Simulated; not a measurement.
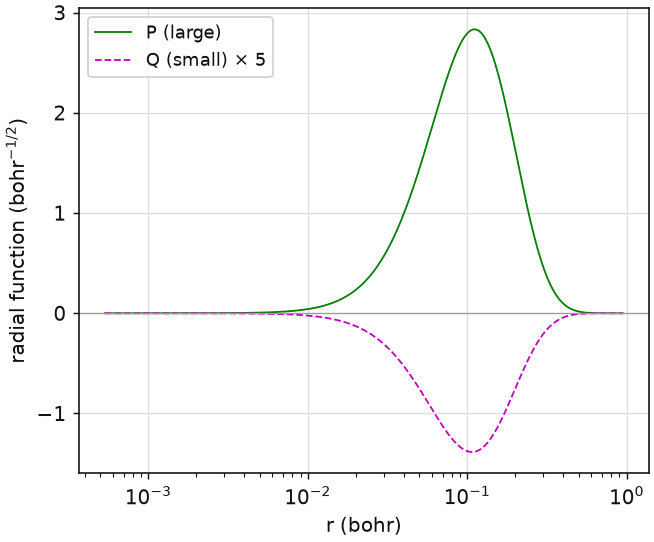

Pu⁶⁰⁺ (Z = 94, 34 electrons); electrons: [Ar] 3d10 4s2 4p4 (open shells shared over both j by 2j + 1). Computed with the in-house radial solver: Dirac Kohn-Sham, PBE, spin-unpolarised, spherical densities, finite nucleus.

```
Z 94
configuration [Ar] 3d10 4s2 4p4 5s0 4d0 5p0
relativity Dirac
functional pbe,pbe
spin unpolarised
j_filling average
nucleus finite rms 5.8948 fm
c 137.035999084
```

The plot shows the large and small radial components of the 3d5/2 spinor.

**Describe it and give its main numbers.**

The spinor has κ = −3: the large component has l = 2 and 0 radial nodes, the small one has l = 3. The small component carries 0.93 % of the norm; ⟨r⟩ = 0.133 bohr and the eigenvalue is −7119 eV.

The run behind this needed 0.2 s of wall time on one thread (processor not recorded).
